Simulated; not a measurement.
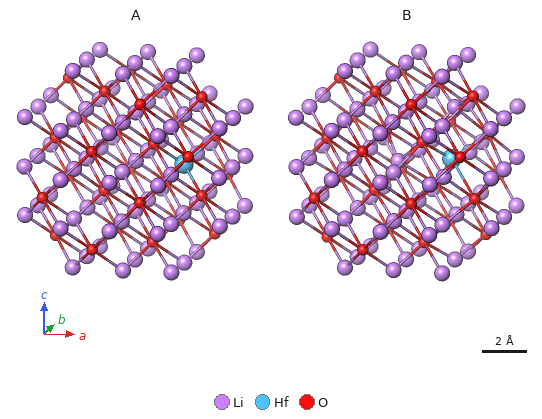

Two geometries of a defect cell of composition Li63HfO32, drawn at one scale. One is the start of a relaxation, the other its converged end. A ball-and-stick model of the atoms within 5.8 Å of the atom that moves most (axes of the cell of the calculation (origin shifted)), seen slightly off an axis.

Method: DFT, PBEsol, PAW, plane waves. Set-up: plane-wave cutoff 420 eV; k-point mesh 1 × 1 × 1; mesh shifted by (0.25, 0.25, 0.25); collinear spin; atoms relaxed in a fixed cell; force threshold 0.03 eV/Å; at most 80 steps.

> Which of the two is the end point?

Structure B is the relaxed one. After 7 geometry steps the energy has fallen by 2.693 eV per cell of the calculation. The largest force component goes from 2.1 to 0.023 eV/Å. The atom that moves furthest is a Li atom (0.40 Å along −a). Largest moves by element: Li 0.40 Å, Hf 0.33 Å, O 0.22 Å. The cell stays as it was. Among the contacts that change: Hf–O 2.004 → 2.559 Å, Li–O 1.996 → 2.299 Å, Li–O 1.978 → 2.275 Å, Hf–Li 2.271 → 2.554 Å. Among the angles between lasting bonds that change: O–Li–O 107.3° → 125.4°, O–Li–O 110.3° → 125.6°, O–Li–O 111.5° → 125.5°.

The PBEsol relaxation behind this (96 atoms in its input) took 7.3 s (wall time) on one NVIDIA GB200 GPU, with 8 threads of Arm Neoverse V2. Launch command: `dft run in.yaml --threads 8 --pin off --max-ram 118750MiB --runs-dir r --events-out ev --progress --plain --backend cuda --devices 0, --max-vram 170GiB`. The host was shared, and the program was a development build.
